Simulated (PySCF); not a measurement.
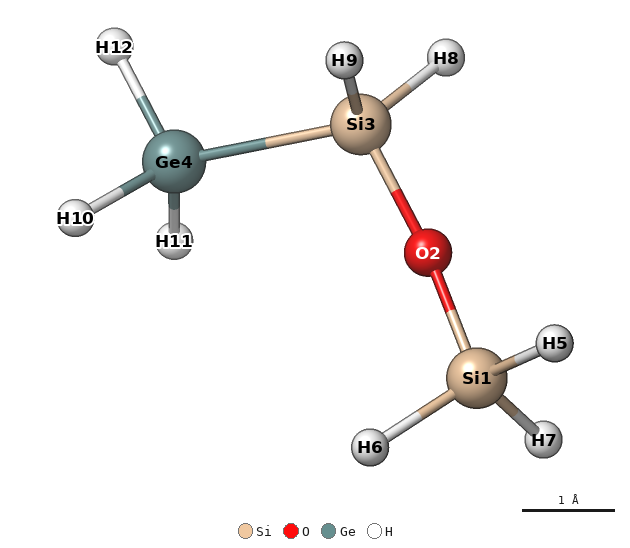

Orthographic view with a scale bar. Geometry: an image of a reaction path computed with GFN2-xTB, not a minimum.

Reconstruct the coordinates (Å) as seen: x to the right, y up, z towards the viewer, origin at the mean of the atomic positions.

```xyz
12
GeH8OSi2
Si   1.51  -1.61   0.97
O    0.98  -0.24   0.30
Si   0.24   1.16  -0.01
Ge  -1.80   0.76  -1.05
H    2.37  -1.23   2.10
H    0.35  -2.37   1.41
H    2.24  -2.28  -0.10
H    1.18   1.90  -0.87
H    0.06   1.87   1.26
H   -2.88   0.14  -0.21
H   -1.80  -0.11  -2.27
H   -2.45   2.02  -1.54
```

Time and hardware: the PBE0/pcSseg-1 NMR shielding run behind this (12 atoms in its input) needed 40 s of wall time on one thread (processor not recorded).
